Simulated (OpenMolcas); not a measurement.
**[HS2O2]− (SMILES O=[SH](=O)[S-]) in OpenMolcas**

Aim: a single-point energy of [HS2O2]−.

The results are computed with OpenMolcas 26.06.

### Step 1. Starting point

[HS2O2]−: 5 atoms, total charge -1, spin state singlet. SMILES: `O=[SH](=O)[S-]`. The coordinates come from a GFN2-xTB relaxation.

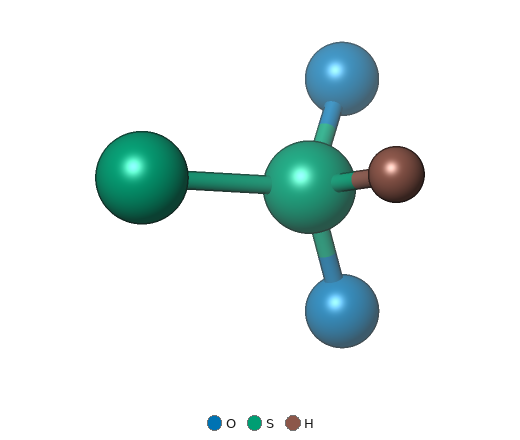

Viewed from a chosen angle; oxygen blue, sulfur teal, hydrogen brown.

### Step 2. The run

step17.input

```
>>> EXPORT MOLCAS_PRINT=2
&gateway
basisset
O.pc-1....
O1 0.161440 -1.047240 1.089440 angstrom
O3 0.847130 -0.418480 -1.190170 angstrom
End of Basis
basisset
S.pc-1....
S2 0.051440 -0.105630 -0.013650 angstrom
S4 -1.765530 0.499090 -0.393970 angstrom
End of Basis
basisset
H.pc-1....
H5 0.705520 1.072270 0.508360 angstrom
End of Basis
&seward
&rasscf
fileorb=$CurrDir/step2.RasOrb
spin=1
nactel=6 0 0
inactive=22
ras2=6
orblisting=Nothing
&caspt2
```

On the command line:

```console
$ export MOLCAS_MEM=2
$ pymolcas step17.input > step17.log
```

The program printed:

```text
--- Start Module: gateway ---

                                              &GATEWAY

                       available to each process: 2.0 MB of memory, 1 thread

---------------------------------------------------------------------------------------------
  Nr.	 Label		Type		Offset		Length	   Atime	  Address
---------------------------------------------------------------------------------------------
  1	FILETABL    	CHAR	-71347575796488	       26929           5	[0xaaaae6b42060]
  2	DBSC        	CHAR	    -238785368	     1456001          58	[0xeb8ebf61c010]
---------------------------------------------------------------------------------------------
Maximal available memory for Molcas = 517070
 ?mma_allo_?D: error: out-of-memory
 label: Shells
  available (kB):          517
  required  (kB):          792

--- Stop Module: gateway /rc=-6 ---

.########################.
.# Non-zero return code #.
.########################.

    Timing: Wall=0.04 User=0.02 System=0.01
```

Wall time 0.22 s (1 thread of Arm Neoverse V2, shared host).

### Step 3. What went wrong

The run ended with an error.

The log says `?mma_allo_?D: error: out-of-memory`. What is wrong: too little memory is allowed.
